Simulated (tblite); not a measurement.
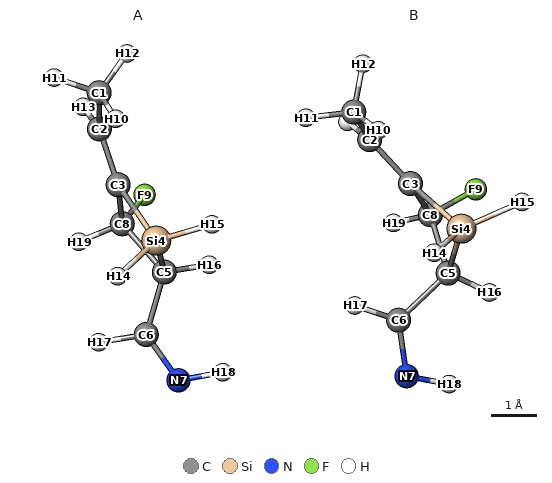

Two geometries of C₆H₁₀FNSi, drawn at one scale. One is the start of a relaxation, the other its converged end. A ball-and-stick model, seen from a free direction.

Method: tblite 0.8.0, GFN2-xTB geometry optimisation, gas phase. 

**Which geometry has the lower energy?**

Structure A is the relaxed one. The energy falls by 0.665 eV in 172 geometry steps. The largest moves after the best rigid fit, 1.27 Å, are those of F9 and H17. By element the largest moves are H 1.27 Å, F 1.27 Å, N 1.09 Å, C 0.78 Å, Si 0.74 Å. Among the contacts that change: C5–C6 1.549 → 1.476 Å, Si4–C5 1.875 → 1.945 Å, C3–Si4 1.842 → 1.885 Å, C5–C8 1.578 → 1.537 Å. Bond angles that change, for instance: C3–C8–C5 91.8° → 99.4°, C3–Si4–H15 113.0° → 119.2°, C5–C6–N7 122.5° → 128.5°. Among other motions, torsion angles change about C3–C8 by about 40°, C5–C8 by about 35°, C3–Si4 by about 35°.

Run time: the GFN2-xTB geometry optimisation behind this (19 atoms in its input) needed 1.5 s of wall time on one thread of Arm Neoverse V1, with a peak memory of 0.18 GiB. The host was shared, so the time is rough.
